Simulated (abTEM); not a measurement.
# BP seen along [001] in a scanning transmission electron microscope

BP, cubic, space group F4̄3m (No. 216), with a = 4.551 Å. Multislice simulation (abTEM) with 300 keV electrons focused to a probe of 21 mrad half-angle, through 36 Å of crystal along [001], averaged over 2 snapshots of vibrating atoms. The potential is that of free atoms plus the change by bonding from a density by PBE in GPAW (a 550 eV cutoff and 7 × 7 × 7 k-points). The annular bright-field detector collects from 10 to 21 mrad. Columns that are equal by symmetry are averaged.

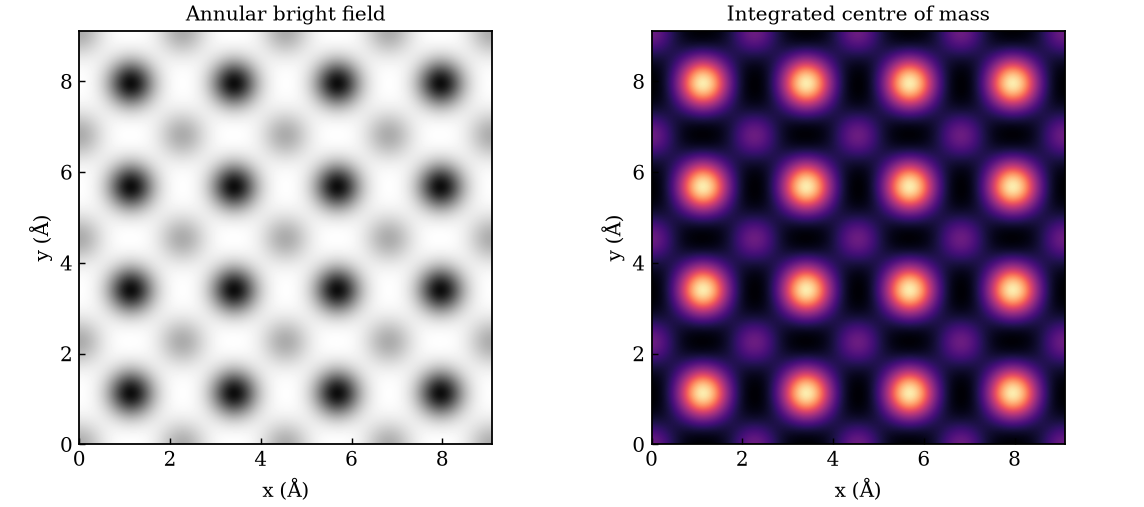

In the annular bright field atoms are dark: the P column lies about 18 % under the open gap and B about 6 %. The integrated centre-of-mass signal is built from the deflection of the beam and is bright on the atoms; here the P column is the brightest and B the faintest of the columns.

The run (abTEM, STEM image, BP) took 36 s on 1 thread of Intel Xeon Platinum 8559C (Emerald Rapids), shared host.
